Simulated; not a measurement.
# Thickness series of a ZrC/YN/Sc junction

How fast does the current through ZrC/YN/Sc fall with each added layer? The lower electrode is ZrC rock salt(111), the upper one Sc hcp(0001); the barrier is YN rock salt(111) (Y and N faces). In the first transport cell, after relaxation, the nearest pair of electrode and barrier is C–Y at 2.50 Å, at a slant, at the lower face and Sc–N at 2.20 Å, at a slant, at the upper one. All share a net of side 3.33 Å, which strains the lower electrode by +0.0 %, the upper one by +0.3 % and the barrier by -4.1 %, against typed lattice constants near PBE's. The first steps treat the bulk electrodes alone.

Method: PBE DFT, plane waves, PAW files, in the first sound run; inputs show where later runs differ.

## Step 1: Set-up

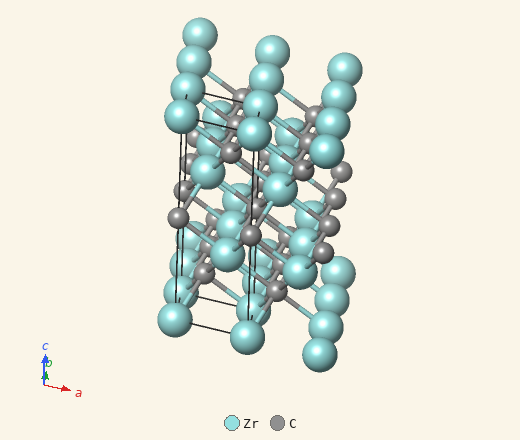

The starting structure, seen slightly off an axis (zirconium light teal, carbon grey). 2×3×1 cells are drawn. Bonds to atoms that aren't drawn are left out. Some periodic images of atoms are drawn too.

## Step 2: Layer spacing of the electrode, 6 atoms, electrode ZrC rock salt(111)

The electrode is held to the junction's net and relaxed along the normal; its spacing is used for the ideal lead layers.

File input.yaml:

```yaml
crystal:
  lattice:
    - [3.33, 0.0, 0.0]
    - [-1.665, 2.8838645946, 0.0]
    - [0.0, 0.0, 8.1587702258]
  atoms:
    - { symbol: Zr, position: [0.0, 0.0, 0.0] }
    - { symbol: C, position: [0.3333333333, 0.6666666667, 0.1666666667] }
    - { symbol: Zr, position: [0.6666666667, 0.3333333333, 0.3333333333] }
    - { symbol: C, position: [0.0, 0.0, 0.5] }
    - { symbol: Zr, position: [0.3333333333, 0.6666666667, 0.6666666667] }
    - { symbol: C, position: [0.6666666667, 0.3333333333, 0.8333333333] }
kpoints:
  mp_grid: { grid: [12, 12, 4] }
scf:
  occupations: { method: fermi_dirac, width: 0.1 }
  max_iter: 150
hamiltonian:
  xc: pbe
relax:
  f_tol: 0.01
  max_steps: 40
  cell: { fix: [a, b, angles] }
```

Started as:

```bash
$ dft run input.yaml --threads 4 --pin off --max-ram 10240MiB --backend cpu --events-out ev --progress --plain --runs-dir out
```

Numbers of over 12 decimals in the logs are rounded to 6 here.

The program printed:

```text
Engine: dft, aarch64-unknown-linux-gnu
Pseudopotentials: kind: paw
Pseudopotential: Zr, paw, valence charge 12, recommended cutoff 420 eV (normal), Zr.paw
Pseudopotential: C, paw, valence charge 4, recommended cutoff 420 eV (normal), C.paw
Functional definition: PBE
  parameter kappa = 0.804
  parameter beta = 0.066725
  exchange = pbe_x(kappa = kappa, mu = beta*pi^2/3)
  correlation = pbe_c(beta = beta)
Crystal: 6 atoms, lattice volume = 78.351 Å³
Basis set: ecut = 420 eV, 1563 PW (Γ), exchange–correlation on 48×48×120 points (8 copies of the dense FFT grid, shifted against one another)
Bands: 30, of which v1, the nominal top of the filled ones, is band 24 counted from 1 (23 counted from 0)
Symmetry: 36 space group operations
Space group: R-3m (ITA 166), of the structure as read, at distance tolerance 4.3e-5 Å
k-points: 69 of 576
Non-local potential: Zr, projectors of the file, l = 0: 3, l = 1: 2, l = 2: 2, l = 3: 2
Non-local potential: C, projectors of the file, l = 0: 2, l = 1: 2, l = 2: 1
PAW form: soft (Blöchl's): semilocal exchange-correlation on the pseudo side does not see the compensation charge
PAW one-centre angular grid: Zr, 590 points (default); XC on 64 Gauss nodes
PAW one-centre angular grid: C, 110 points (default); XC on 64 Gauss nodes
Initial density: superposition of atomic densities (neutral atoms: chi_scale 0, normalization atom), corrected by the library's trained network
Initial wavefunctions: pseudopotential atomic-orbital guess
Functional: x = pbe(κ = 0.804, μ = 0.219515), c = pbe(β = 0.066725)
SCF iter   1: F=—  HF=-13309.503495 eV  |F-HF|=—  |Δ(HF+E_count)|=         —  Δρ=1.38e-3  dr2=1.43e-3  ethr=1.77e-3  ⟨swp⟩=4.2  Hψ=8009  notcnv=0
preconditioner: auto → Kerker (q_TF=auto, 2.514 Å⁻¹)  [metal: Δε(μ)=0.090 eV  Ē_g=16.613 eV  σ=0.100 eV  W_gap=0.22  n_scr=24 (ndim 8)  ℏωp=27.2 eV  f_vac=0.000  D(μ)=0.91/eV (n_scr^D=2)]
SCF iter   2: F=—  HF=-13309.501703 eV  |F-HF|=—  |Δ(HF+E_count)|=   1.79e-3  Δρ=5.48e-4  dr2=8.00e-5  ethr=2.99e-6  ⟨swp⟩=2.0  Hψ=4199  notcnv=0
SCF iter   3: F=—  HF=-13309.501772 eV  |F-HF|=—  |Δ(HF+E_count)|=   6.84e-5  Δρ=2.47e-4  dr2=1.41e-5  ethr=1.67e-7  ⟨swp⟩=2.0  Hψ=2618  notcnv=0
SCF iter   4: F=—  HF=-13309.501787 eV  |F-HF|=—  |Δ(HF+E_count)|=   1.52e-5  Δρ=2.69e-5  dr2=4.22e-7  ethr=2.93e-8  ⟨swp⟩=2.9  Hψ=3640  notcnv=0
iter 5 did not close the SCF: its close was put off for the readings that it lacked (scf_convergence_deferred on its scf_iter line)
SCF iter   5: F=-13309.501787 eV  HF=-13309.501787 eV  |F-HF|=7.98e-9  |Δ(HF+E_count)|=   1.74e-8  Δρ=9.15e-6  dr2=4.35e-8  ethr=8.80e-10  ⟨swp⟩=2.3  Hψ=3210  notcnv=0
SCF iter   6: F=-13309.501787 eV  HF=-13309.501787 eV  |F-HF|=3.07e-10  |Δ(HF+E_count)|=   1.52e-8  Δρ=1.54e-6  dr2=7.87e-10  ethr=9.06e-11  ⟨swp⟩=2.0  Hψ=6613  notcnv=0
SCF 1 converged in 6 iterations: F = -13309.501787 eV  dr2 = 7.87e-10
  greatest PAW one-centre occupation: 0.996 electrons in one spin orbital (limit 2), on the Zr atom at site 4 (counted from 0), in its partial waves of l = 0
relax step   1: F+E_penalty+E_count = -13309.50178707 eV  Δ(F+E_penalty+E_count) = +0.000e0 eV  max|allowed force component| = 5.857e-26 eV/Å  Δτ_max = 0.0000 Å  P = -0.108 GPa  Ω = 78.351 Å³  fix = [a, b, alpha, beta, gamma]  reactions: a -0.087, b -0.087 GPa  (6 SCF iters, dr2 threshold 1.00e-7 eV, accepted)
Crystal: 6 atoms, lattice volume = 78.276 Å³
Initial density: handed on by an earlier stage of this run
Initial wavefunctions: those handed on with the density
iter 1 solved again at ethr=5.61e-8 eV; its pass at ethr=3.10e-3 eV (dr2=2.69e-5 eV) is discarded
SCF iter   1: F=—  HF=-13309.501860 eV  |F-HF|=—  |Δ(HF+E_count)|=         —  Δρ=1.56e-4  dr2=2.28e-5  ethr=5.61e-8  ⟨swp⟩=2.0  Hψ=10192  notcnv=0
preconditioner: auto → Kerker (q_TF=auto, 2.515 Å⁻¹)  [metal: Δε(μ)=0.087 eV  Ē_g=16.614 eV  σ=0.100 eV  W_gap=0.21  n_scr=24 (ndim 8)  ℏωp=27.2 eV  f_vac=0.000  D(μ)=0.91/eV (n_scr^D=2)]
SCF iter   2: F=—  HF=-13309.501855 eV  |F-HF|=—  |Δ(HF+E_count)|=   5.83e-6  Δρ=4.54e-5  dr2=1.24e-6  ethr=4.75e-8  ⟨swp⟩=2.0  Hψ=2893  notcnv=0
SCF iter   3: F=—  HF=-13309.501854 eV  |F-HF|=—  |Δ(HF+E_count)|=   1.74e-7  Δρ=2.03e-5  dr2=2.27e-7  ethr=2.59e-9  ⟨swp⟩=2.3  Hψ=2703  notcnv=0
SCF iter   4: F=-13309.501854 eV  HF=-13309.501854 eV  |F-HF|=1.62e-10  |Δ(HF+E_count)|=   2.16e-8  Δρ=2.59e-6  dr2=4.69e-9  ethr=1.18e-10  ⟨swp⟩=4.0  Hψ=7283  notcnv=0
SCF 2 converged in 4 iterations: F = -13309.501854 eV  dr2 = 4.69e-9
relax step   2: F+E_penalty+E_count = -13309.50185440 eV  Δ(F+E_penalty+E_count) = -6.733e-5 eV  max|allowed force component| = 3.264e-27 eV/Å  Δτ_max = 0.0000 Å  P = +0.105 GPa  Ω = 78.276 Å³  energy of the carried Pulay correction = +9.224e-5 eV  fix = [a, b, alpha, beta, gamma]  (4 SCF iters, dr2 threshold 5.69e-8 eV, rejected (line search))
Crystal: 6 atoms, lattice volume = 78.323 Å³
iter 1 solved again at ethr=2.14e-8 eV; its pass at ethr=3.10e-3 eV (dr2=1.03e-5 eV) is discarded
SCF iter   1: F=—  HF=-13309.501836 eV  |F-HF|=—  |Δ(HF+E_count)|=         —  Δρ=9.75e-5  dr2=8.85e-6  ethr=2.14e-8  ⟨swp⟩=2.0  Hψ=10205  notcnv=0
preconditioner: auto → Kerker (q_TF=auto, 2.514 Å⁻¹)  [metal: Δε(μ)=0.086 eV  Ē_g=16.613 eV  σ=0.100 eV  W_gap=0.21  n_scr=24 (ndim 8)  ℏωp=27.2 eV  f_vac=0.000  D(μ)=0.91/eV (n_scr^D=2)]
SCF iter   2: F=—  HF=-13309.501834 eV  |F-HF|=—  |Δ(HF+E_count)|=   2.11e-6  Δρ=2.82e-5  dr2=4.59e-7  ethr=1.84e-8  ⟨swp⟩=2.0  Hψ=2893  notcnv=0
SCF iter   3: F=—  HF=-13309.501834 eV  |F-HF|=—  |Δ(HF+E_count)|=   3.83e-7  Δρ=1.24e-5  dr2=8.10e-8  ethr=9.57e-10  ⟨swp⟩=2.3  Hψ=2671  notcnv=0
SCF iter   4: F=—  HF=-13309.501834 eV  |F-HF|=—  |Δ(HF+E_count)|=   8.35e-9  Δρ=1.52e-6  dr2=1.64e-9  ethr=1.69e-10  ⟨swp⟩=2.9  Hψ=3823  notcnv=0
SCF iter   5: F=-13309.501834 eV  HF=-13309.501834 eV  |F-HF|=0.00e0  |Δ(HF+E_count)|=  1.95e-10  Δρ=3.00e-7  dr2=4.97e-11  ethr=1.00e-12  ⟨swp⟩=3.1  Hψ=8509  notcnv=0
SCF 3 converged in 5 iterations: F = -13309.501834 eV  dr2 = 4.97e-11
relax step   3: F+E_penalty+E_count = -13309.50183405 eV  Δ(F+E_penalty+E_count) = -4.697e-5 eV  max|allowed force component| = 1.996e-28 eV/Å  Δτ_max = 0.0000 Å  P = -0.030 GPa  Ω = 78.323 Å³  energy of the carried Pulay correction = +3.402e-5 eV  fix = [a, b, alpha, beta, gamma]  reactions: a -0.044, b -0.044 GPa  (5 SCF iters, accepted)
Initial wavefunctions: pseudopotential atomic-orbital guess (no wavefunctions were taken with the density)
iter 1 solved again at ethr=3.94e-8 eV; its pass at ethr=3.10e-3 eV (dr2=1.89e-5 eV) is discarded
SCF iter   1: F=—  HF=-13309.501774 eV  |F-HF|=—  |Δ(HF+E_count)|=         —  Δρ=2.17e-6  dr2=5.09e-10  ethr=3.94e-8  ⟨swp⟩=3.3  Hψ=13596  notcnv=0
eigensolver tolerance schedule: the retry pair's looser diagonalisation over-reported the residual by 37145.38 of it (diagonalisation noise at 0.89 of the residual, at the tolerance the schedule requests for it); recorded, not acted on — ethr = c·dr2/N_el stays at c = 1.0e-1
SCF iter   2: F=—  HF=-13309.501774 eV  |F-HF|=—  |Δ(HF+E_count)|=   8.95e-7  Δρ=1.20e-6  dr2=1.47e-10  ethr=1.06e-12  ⟨swp⟩=3.4  Hψ=4489  notcnv=0
SCF iter   3: F=-13309.501774 eV  HF=-13309.501774 eV  |F-HF|=1.82e-12  |Δ(HF+E_count)|=  5.44e-10  Δρ=1.17e-7  dr2=2.50e-12  ethr=1.00e-12  ⟨swp⟩=4.0  Hψ=6499  notcnv=0
SCF 4 converged in 3 iterations: F = -13309.501774 eV  dr2 = 2.50e-12
relax step   4: F+E_penalty+E_count = -13309.50177358 eV  Δ(F+E_penalty+E_count) = +6.046e-5 eV  max|allowed force component| = 4.289e-27 eV/Å  Δτ_max = 0.0000 Å  P = -0.030 GPa  Ω = 78.323 Å³  fix = [a, b, alpha, beta, gamma]  reactions: a -0.045, b -0.045 GPa  stress off target by 1.43e-3 GPa on what of the cell is left free  SCF on the basis re-selected at this cell (its energy is not comparable with the rows above)  (3 SCF iters)
basis re-selected at this cell: Δ(F+E_penalty+E_count) = +6.046e-5 eV, ΔP = -0.001 GPa vs the last step (what re-selecting the basis moved, of the pressure what is left beyond the Pulay correction that the steps carried, after the strain that the cell walked since its last selection, with what the two solves' SCF thresholds leave and, on support functions, any second-order correction that the steps lacked; it is no m [...]
SCF converged after 3 iterations
Free energy (F): -13309.501774 eV
Harris-Foulkes:  -13309.501774 eV  (|F-HF|=1.82e-12)
Internal energy: -13309.470842 eV  (E = F + TS)
E sigma→0 (E₀):  -13309.486308 eV
Entropy (-TS):   -0.030932 eV (-5.155 meV/atom)
Fermi energy:    14.786617 eV
--- Per-component energies (eV) ---
  E_band       = -150.969471
  E_kinetic    = 1266.574692
  E_local      = -1792.846404  (includes V_loc(G=0)·N_el)
  E_nonlocal   = 313.140960
  E_hartree    = 538.134614
  E_xc         = -633.987875
  E_vxc        = -757.912926  (∫ρ·V_xc dr)
  E_paw        = -9155.955961  (= ΣΔE_a)
  E_vpaw       = -256.195137  (= ΣTr[D̂ρ^β])
  E_aug_tail   = 0.000102  (compensation charges beyond the density's cutoff)
  E_ewald      = -3844.530970
  E_smearing   = -0.030932  (= −TS)
  E_closure    = 0.000000  (closes the sum)
  Σ components = -13309.501774   (vs F -13309.501774, Δ=0.00e0)
--- Forces (eV/Å), atoms counted from 1 ---
  atom   1  Zr    -0.00000000     0.00000000     0.00000000
  atom   2  C      0.00000000     0.00000000     0.00000000
  atom   3  Zr    -0.00000000    -0.00000000    -0.00000000
  atom   4  C      0.00000000    -0.00000000     0.00000000
  atom   5  Zr    -0.00000000     0.00000000     0.00000000
  atom   6  C      0.00000000     0.00000000     0.00000000
  max |Σ_I F_I| component: 3.97e-27 eV/Å
--- Stress (GPa, compression-positive) ---
       -0.044866       0.000000      -0.000000
       -0.000000      -0.044866      -0.000000
       -0.000000      -0.000000      -0.001429
  P = ⅓ Tr σ = -0.0304 GPa (-0.304 kbar)
--- Relaxed structure (3 steps of the walk, 2 accepted, 1 SCFs on fresh bases) ---
  F+E_penalty+E_count = -13309.50177358 eV   max|allowed force component| = 4.289e-27 eV/Å   (the final SCF, on the basis selected at the relaxed cell)
  cell:  # Å, volume = 78.3234 Å³
    - [3.330000, 0, 0]
    - [-1.665000, 2.883865, 0]
    - [0, 0, 8.155906]
  atoms:
    - { symbol: Zr, position: [0, 0, 0] }
    - { symbol: C, position: [0.333333, 0.666667, 0.166667] }
    - { symbol: Zr, position: [0.666667, 0.333333, 0.333333] }
    - { symbol: C, position: [0, 0, 0.500000] }
    - { symbol: Zr, position: [0.333333, 0.666667, 0.666667] }
    - { symbol: C, position: [0.666667, 0.333333, 0.833333] }
```

It took 6.5 s on 4 threads of Arm Neoverse V2, shared host; peak memory 0.46 GiB.

Little changed from the start: no atom moved by 0.005 Å and no cell edge by 0.1 %.

This step gave:

```
free energy  : -13309.5018 eV
Fermi energy : 14.79 eV
pressure     : -0.03039 GPa
```

## Step 3: Layer spacing of the electrode, 2 atoms, electrode Sc hcp(0001)

System of this step: Sc. It takes space group P6_3/mmc (No. 194, hexagonal). The conventional cell has a = 3.330 Å, b = 3.330 Å, c = 5.149 Å, α = 90.00°, β = 90.00°, γ = 120.00°. Sc has 12 Sc at 3.21 to 3.33 Å nearest.

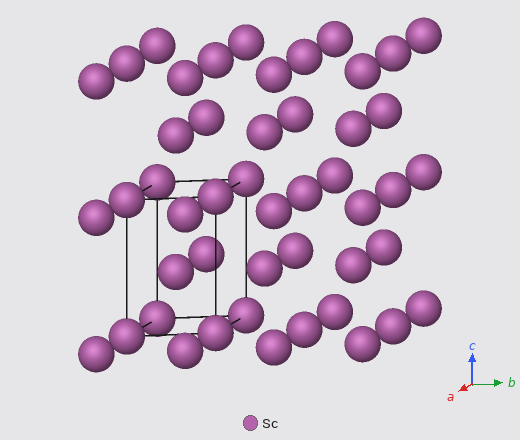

The cell of this step (scandium purple). 2×3×2 cells are drawn. Some periodic images of atoms are drawn too.

The electrode is held to the junction's net and relaxed along the normal; its spacing is used for the ideal lead layers.

input.yaml, the sections that differ from step 2:

```yaml
crystal:
  lattice:
    - [3.33, 0.0, 0.0]
    - [-1.665, 2.8838645946, 0.0]
    - [0.0, 0.0, 5.1491204819]
  atoms:
    - { symbol: Sc, position: [0.0, 0.0, 0.0] }
    - { symbol: Sc, position: [0.3333333333, 0.6666666667, 0.5] }
kpoints:
  mp_grid: { grid: [12, 12, 6] }
# scf, hamiltonian, relax: as in step 2
```

The program printed:

```text
[...]
Crystal: 2 atoms, lattice volume = 49.448 Å³
Basis set: ecut = 420 eV, 965 PW (Γ), exchange–correlation on 48×48×72 points (8 copies of the dense FFT grid, shifted against one another)
Bands: 15, of which v1, the nominal top of the filled ones, is band 11 counted from 1 (10 counted from 0)
Symmetry: 24 space group operations
[...]
k-points: 76 of 864
[...]
SCF iter   1: F=—  HF=-4271.683364 eV  |F-HF|=—  |Δ(HF+E_count)|=         —  Δρ=1.86e-3  dr2=1.58e-3  ethr=1.77e-3  ⟨swp⟩=3.1  Hψ=4647  notcnv=0
[...]
SCF iter   6: F=-4271.682647 eV  HF=-4271.682647 eV  |F-HF|=6.37e-12  |Δ(HF+E_count)|=   5.46e-9  Δρ=8.66e-7  dr2=2.50e-10  ethr=2.50e-11  ⟨swp⟩=1.0  Hψ=3499  notcnv=0
SCF 1 converged in 6 iterations: F = -4271.682647 eV  dr2 = 2.50e-10
[...]
relax step   1: F+E_penalty+E_count = -4271.68264711 eV  Δ(F+E_penalty+E_count) = +0.000e0 eV  max|allowed force component| = 7.864e-17 eV/Å  Δτ_max = 0.0000 Å  P = -0.025 GPa  Ω = 49.448 Å³  fix = [a, b, alpha, beta, gamma]  reactions: a -0.287, b -0.287 GPa  (6 SCF iters, dr2 threshold 1.00e-7 eV, accepted)
Crystal: 2 atoms, lattice volume = 49.688 Å³
Basis set: ecut = 420 eV, 977 PW (Γ), exchange–correlation on 48×48×72 points (8 copies of the dense FFT grid, shifted against one another)
[...]
SCF iter   6: F=-4271.683001 eV  HF=-4271.683001 eV  |F-HF|=9.09e-13  |Δ(HF+E_count)|=  1.82e-12  Δρ=2.34e-8  dr2=1.19e-13  ethr=1.00e-12  ⟨swp⟩=1.0  Hψ=2584  notcnv=0
SCF 2 converged in 6 iterations: F = -4271.683001 eV  dr2 = 1.19e-13
relax step   2: F+E_penalty+E_count = -4271.68300107 eV  Δ(F+E_penalty+E_count) = -3.540e-4 eV  max|allowed force component| = 6.014e-17 eV/Å  Δτ_max = 0.0000 Å  P = -0.274 GPa  Ω = 49.688 Å³  energy of the carried Pulay correction = -3.462e-5 eV  fix = [a, b, alpha, beta, gamma]  reactions: a -0.421, b -0.421 GPa  (6 SCF iters, dr2 threshold 2.00e-7 eV, accepted)
[...]
SCF iter   7: F=-4271.683038 eV  HF=-4271.683038 eV  |F-HF|=1.82e-12  |Δ(HF+E_count)|=    0.00e0  Δρ=1.88e-10  dr2=1.22e-17  ethr=1.00e-12  ⟨swp⟩=1.3  Hψ=2608  notcnv=0
SCF 3 converged in 7 iterations: F = -4271.683038 eV  dr2 = 1.22e-17
relax step   3: F+E_penalty+E_count = -4271.68303798 eV  Δ(F+E_penalty+E_count) = -3.690e-5 eV  max|allowed force component| = 7.401e-17 eV/Å  Δτ_max = 0.0000 Å  P = -0.274 GPa  Ω = 49.688 Å³  fix = [a, b, alpha, beta, gamma]  reactions: a -0.421, b -0.421 GPa  stress off target by 2.15e-2 GPa on what of the cell is left free  SCF on the basis re-selected at this cell (its energy is not comparable with the rows above)  (7 SCF iters)
basis re-selected at this cell: Δ(F+E_penalty+E_count) = -3.690e-5 eV, ΔP = -0.000 GPa vs the last step (what re-selecting the basis moved, of the pressure what is left beyond the Pulay correction that the steps carried, after the strain that the cell walked since its last selection, with what the two solves' SCF thresholds leave and, on support functions, any second-order correction that the steps lacked; it is no m [...]
SCF converged after 7 iterations
Free energy (F): -4271.683038 eV
[...]
Internal energy: -4271.557945 eV  (E = F + TS)
E sigma→0 (E₀):  -4271.620492 eV
Entropy (-TS):   -0.125093 eV (-62.546 meV/atom)
Fermi energy:    9.163564 eV
[...]
--- Stress (GPa, compression-positive) ---
       -0.421368       0.000000       0.000000
       -0.000000      -0.421368       0.000000
        0.000000       0.000000       0.021489
  P = ⅓ Tr σ = -0.2737 GPa (-2.737 kbar)
--- Relaxed structure (2 steps of the walk, 2 accepted, 1 SCFs on fresh bases) ---
[...]
cell:  # Å, volume = 49.6877 Å³
    - [3.330000, 0, 0.0]
    - [-1.665000, 2.883865, 0.0]
    - [0.0, 0.0, 5.174036]
  atoms:
    - { symbol: Sc, position: [9.251858539620032e-18, -5.0885221963063393e-17, 0] }
    - { symbol: Sc, position: [0.333333, 0.666667, 0.5] }
```

Elapsed: 2.2 s, on 4 threads; peak memory 0.36 GiB; 7.5 s of CPU time.

Step by step:

```csv
step,energy less that of the first step (eV),largest force component (eV/Å),pressure (GPa),volume (Å³)
1,0.0000,0.0000,-0.02,49.45
2,-0.0004,0.0000,-0.27,49.69
3*,-0.0004,0.0000,-0.27,49.69
```

Relaxation steps marked * repeat the geometry before them on a plane-wave basis chosen anew for their cell, so energy and pressure can jump there.

The run keeps the 24 symmetry operations that it works with, so distortions that break them were not tested.

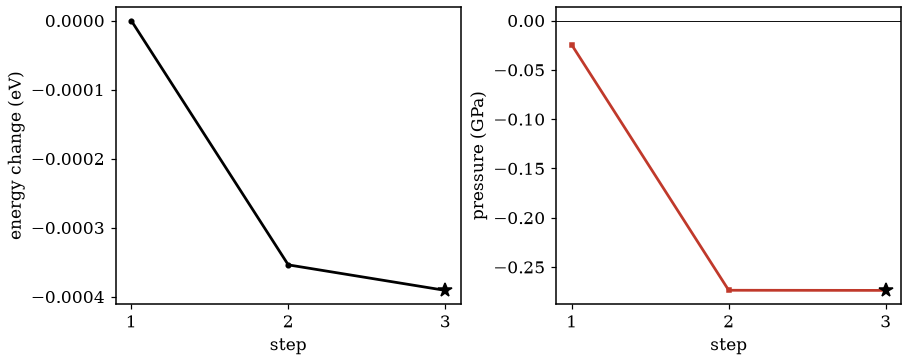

Energy and pressure along the relaxation. Stars mark steps on a basis chosen anew.

```
conventional cell, symmetrised  before  after  change
                         a (Å)   3.330  3.330  -0.0 %
                         b (Å)   3.330  3.330  -0.0 %
                         c (Å)   5.149  5.174  +0.5 %
              volume (Å³/atom)   24.72  24.84  +0.5 %
```

The relaxed structure:

```xyz
2
Lattice="3.3300 0.0000 0.0000 -1.6650 2.8839 0.0000 0.0000 0.0000 5.1740" Properties=species:S:1:pos:R:3 pbc="T T T"
Sc    0.0000    0.0000    0.0000
Sc    0.0000    1.9226    2.5870
```

Numbers from this step:

```
free energy  : -4271.6830 eV
Fermi energy : 9.164 eV
pressure     : -0.2737 GPa
```

The cell grew by 0.5 % in volume.

[end of part 1 of 6]

[Logs are printed without paths, hosts, clocks, repeated set-up lines and the standing remarks that a program may print on its own settings, such as how far it seeks lower states.]

[Hosts, paths, dates, database ids (printed as entryN), source tags and the programs' standing remarks are cut or masked in the printed files.]
